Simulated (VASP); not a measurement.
# Band structure of 1T-MgI₂ monolayer

1T-MgI₂ monolayer, with a = 4.130 Å in the plane. These bands were taken from a PBE calculation with spin–orbit coupling by VASP (a plane-wave cutoff of 350 eV and 9 × 9 × 1 k-points). Dots are the computed points. Zero is the top of the valence band.

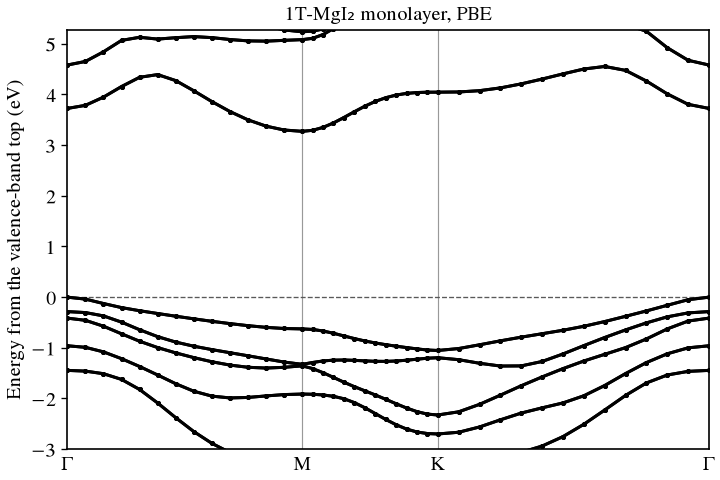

Along this path the valence-band top lies at Γ and the conduction-band bottom at M. The gap between them is 3.27 eV and indirect; the smallest vertical gap is 3.72 eV, at Γ. Gaps from PBE tend to fall short of measured ones, often by a third or more.

Cost of the run (VASP, SCF and bands, PBE+D3(BJ), spin-orbit, MgI2, 3 atoms, k-mesh 9×9×1, cutoff 350 eV): 75 s of wall time on 4 MPI ranks of AMD EPYC 7R43 (Zen 3), shared host.
